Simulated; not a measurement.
# Bands of honeycomb SbBi monolayer along high-symmetry lines

Honeycomb SbBi monolayer, with a = 4.178 Å in the plane. The bands below were computed with PBE (a plane-wave cutoff of 420 eV and 12 × 12 × 1 k-points). Zero is the top of the valence band.

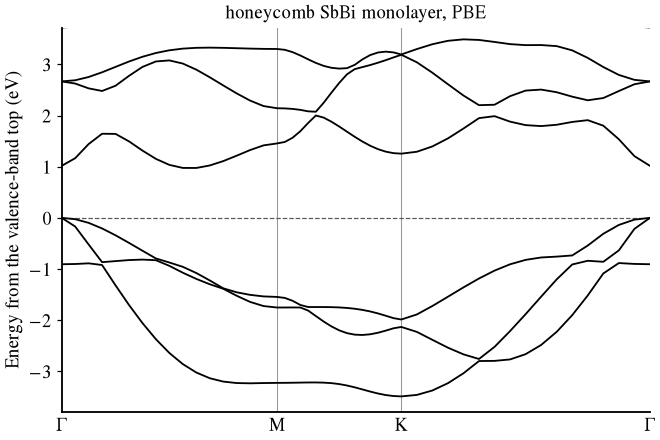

Along this path the valence-band top lies at Γ and the conduction-band bottom between M and Γ (about 37 % of the way from M). The gap between them is 0.98 eV and indirect; the smallest vertical gap is 1.02 eV, at Γ. The uppermost set of filled bands, three in number, spans 3.5 eV on these lines. Gaps from PBE tend to fall short of measured ones, often by a third or more. Spin–orbit coupling is left out.

Cost of the run (SCF, bands and DOS, PBE-D3(BJ), BiSb, 2 atoms, k-mesh 12×12×1, cutoff 420 eV): 9.4 s of wall time on 2 threads of Arm Neoverse V2, shared host.
